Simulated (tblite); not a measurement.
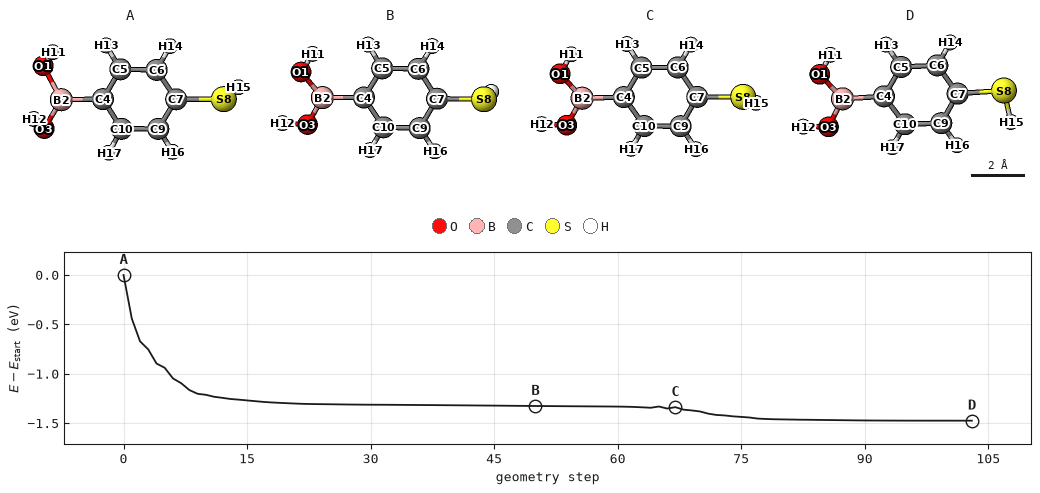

Frames of a relaxation of C₆H₇BO₂S, marked on the history of the run. The picture is a ball-and-stick view, seen at a tilt.

Level of theory: GFN2-xTB geometry optimisation, gas phase in tblite 0.8.0. 

> Describe the path.

The energy falls by 1.473 eV in 103 geometry steps. The largest move after the best rigid fit is that of H15, 1.52 Å. By element the largest moves are H 1.52 Å, O 0.44 Å, S 0.33 Å, C 0.31 Å, B 0.23 Å. Among the contacts that change: B2–O3 1.462 → 1.351 Å, O1–B2 1.458 → 1.362 Å, S8–H15 1.418 → 1.332 Å, O3–H12 1.011 → 0.958 Å. Bond angles that change, for instance: C7–S8–H15 111.0° → 96.2°, B2–O1–H11 107.6° → 116.4°, O1–B2–C4 117.2° → 123.9°. Groups turn about C7–S8 by about 90°. From step 0 to 50: H12 moves most (0.72 Å), energy −1.325 eV. From step 50 to 67: H15 moves most (0.49 Å), energy −0.012 eV. From step 67 to 103: H15 moves most (0.84 Å), energy −0.137 eV.

| step | E − E(0), eV |
| --- | --- |
| 0 | 0.0000 |
| 1 | -0.4400 |
| 2 | -0.6704 |
| 3 | -0.7525 |
| 4 | -0.8950 |
| 5 | -0.9384 |
| 6 | -1.0460 |
| 7 | -1.0945 |
| 8 | -1.1640 |
| 9 | -1.2017 |
| 10 | -1.2117 |
| 15 | -1.2684 |
| 20 | -1.2971 |
| 25 | -1.3073 |
| 30 | -1.3118 |
| 34 | -1.3138 |
| 39 | -1.3169 |
| 44 | -1.3204 |
| 49 | -1.3241 |
| 54 | -1.3273 |
| 59 | -1.3301 |
| 64 | -1.3428 |
| 69 | -1.3699 |
| 74 | -1.4297 |
| 79 | -1.4591 |
| 83 | -1.4641 |
| 88 | -1.4694 |
| 93 | -1.4724 |
| 98 | -1.4732 |
| 103 | -1.4734 |

The GFN2-xTB geometry optimisation behind this (17 atoms in its input) took 0.63 s of wall time on one thread of Intel Xeon 6975P-C, with a peak memory of 0.18 GiB. The host was shared with other jobs.
